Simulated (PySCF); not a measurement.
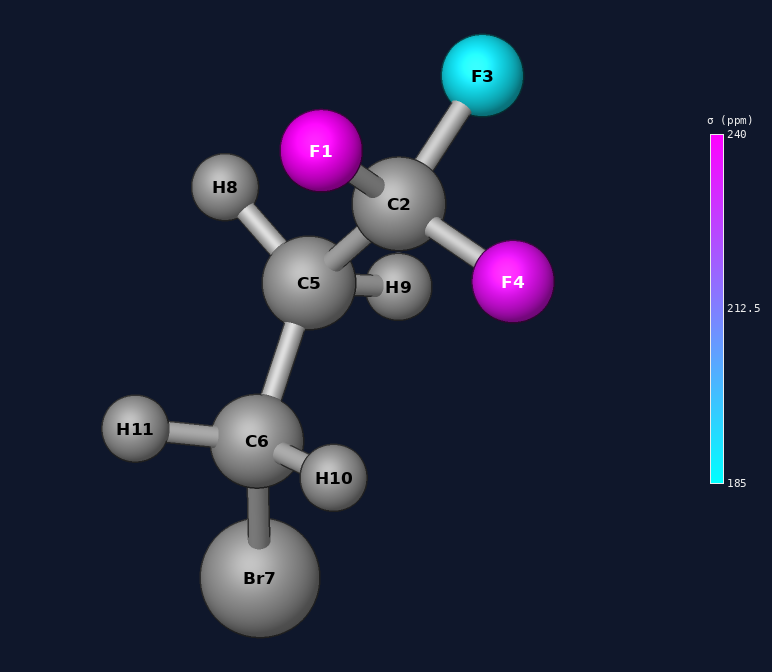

Atoms are coloured by their isotropic NMR shieldings (F only, the others grey). Geometry: a frame of a GFN2-xTB molecular-dynamics simulation, not a minimum. Level of theory: GIAO PBE0/pcSseg-1 NMR shielding, non-relativistic, gas phase (PySCF 2.14.0).

Give the isotropic NMR shieldings of the F atoms atom by atom.

```tsv
atom	σ (ppm)
F1	239.9
F3	189.1
F4	236.4
```

The PBE0/pcSseg-1 NMR shielding run behind this (11 atoms in its input) took 58 s (wall time) on one thread (processor not recorded).
